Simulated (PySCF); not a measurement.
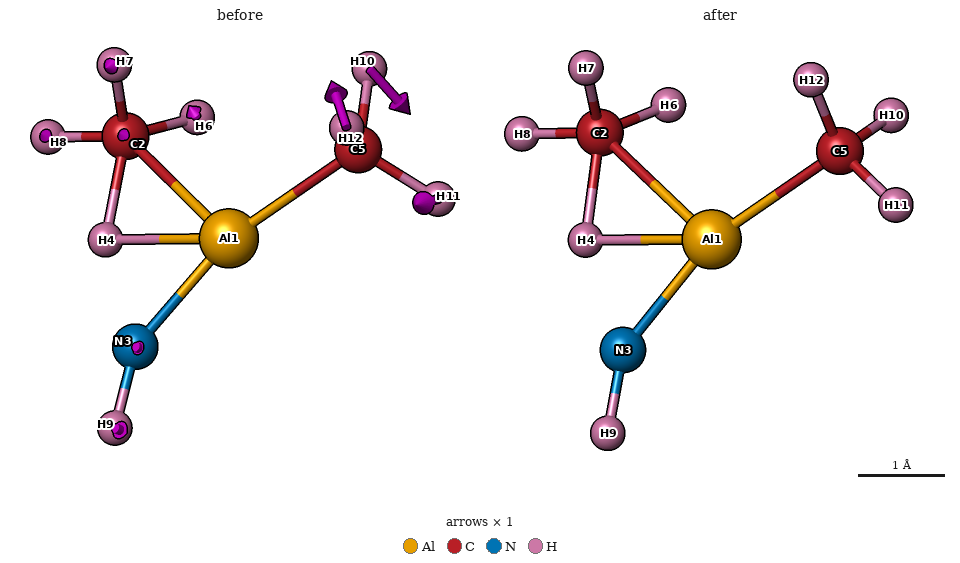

The structure of C2H8AlN before (left) and after (right) a relaxation, at one scale. The purple arrows give the displacements, at their true length.

The picture is a ball-and-stick view, seen at a tilt.

The reaction that was planned forms C2–H4 and breaks Al1–C2, N3–H4 (atoms numbered from 1 in input order).

Theory: RKS PBE0-D4/def2-TZVP, partitioned rational-function steps on a Bofill-updated Hessian (PySCF 2.14.0). 

> Summarise the run.

After 39 geometry steps the energy has fallen by 1.79 kJ/mol. H10 moves most after the best rigid fit: 0.79 Å. Largest moves by element: H 0.79 Å, N 0.16 Å, C 0.14 Å, Al 0.07 Å. Among the contacts that change: Al1–C2 2.208 → 2.190 Å, Al1–H4 1.783 → 1.767 Å, C2–H4 1.286 → 1.293 Å, C2–H6 1.102 → 1.095 Å. Among other motions, torsion angles change about Al1–C5 by about 50°.

Cost: a run of the PySCF calculation behind this (12 atoms in its input) needed 20 min (wall time) on 4 threads of Intel Xeon at 2.5 GHz. The host was shared with other jobs, which can slow a run.
